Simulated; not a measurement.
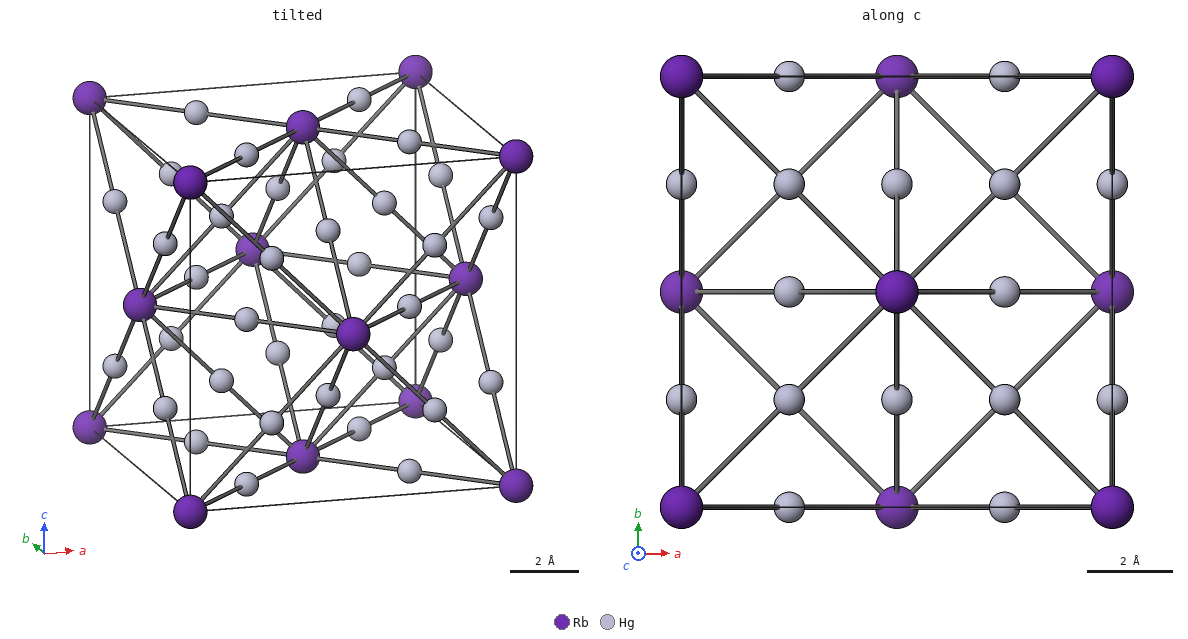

A ball-and-stick rendering, viewed slightly off an axis and along the c axis. One conventional unit cell is framed, with atoms on its boundary repeated.

RbHg6, space group Fm-3m (No. 225), a = 10.176 Å, b = 10.176 Å, c = 10.176 Å, α = 90.00°, β = 90.00°, γ = 90.00°. The model was built from a structure type filled with these elements by a generator (whether the compound takes this form wasn't checked). Earlier steps of the study may have refined or changed the cell and positions. A calculation with the program used it as input.

This one geometry was computed with an electronic-structure code (DFT, plane waves, PAW) at three levels of theory: PBE, PBEsol and r2SCAN.

Question: Which level gives the highest pressure at this volume, and what does that say about its equilibrium volume?

Answer: Highest: PBE (0.0 GPa), which points to the largest equilibrium volume. Lowest, with the smallest volume: PBEsol (-1.8 GPa). Levels within 0.5 GPa of each other can't be told apart.

Question: How does the band gap change with the level of theory?

Answer: All levels give a metal.

Question: Collect the results in a table.

Answer:
| level | cutoff (eV) | k-mesh of the run's cell | gap (eV) | pressure (GPa) |
| --- | --- | --- | --- | --- |
| PBE | 420 | 6×6×6 | metal | 0.0 |
| PBEsol | 420 | 6×6×6 | metal | -1.8 |
| r2SCAN | 500 | 6×6×6 | metal | -1.0 |

Gaps are taken on the k-mesh, the band path or extra points of each run.

Wall time of the runs with 7 atoms in the input: PBE single point, 55 s; PBEsol single point, 56 s; r2SCAN single point, 86 s. They ran on one thread of Intel Xeon 6975P-C (Granite Rapids). Launch command: `dft run input.yaml --threads 1 --pin off --max-ram 2048MiB --backend cpu --events-out ev --progress --plain --runs-dir out`. This isn't a like-for-like benchmark. The hosts were shared, and the program was a development build.
